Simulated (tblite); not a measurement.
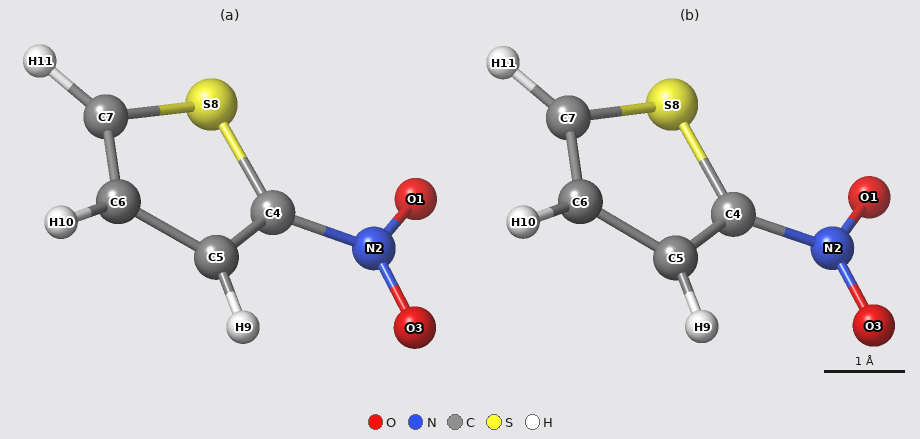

The structure of C$_{4}$H$_{3}$NO$_{2}$S before (left) and after (right) a relaxation, at one scale.

Style: ball-and-stick. Shown from a free direction.

Level of theory: GFN2-xTB geometry optimisation, gas phase in tblite. 

**Describe what moved and what it gained.**

O1 moves most after the best rigid fit: 0.090 Å. By element the largest moves are O 0.090 Å, H 0.047 Å, C 0.035 Å, N 0.031 Å, S 0.018 Å. Some distances before and after: N2–O3 1.251 → 1.214 Å, C4–S8 1.696 → 1.729 Å, C5–C6 1.431 → 1.402 Å, N2–C4 1.436 → 1.407 Å. Bond angles that change, for instance: O1–N2–C4 119.0° → 117.0°. Over 24 geometry steps the energy falls by 3.42 kcal/mol.

The GFN2-xTB geometry optimisation behind this (11 atoms in its input) took 0.1 s on one thread of Arm Neoverse V2, with a peak memory of 0.18 GiB. The host was shared with other jobs.
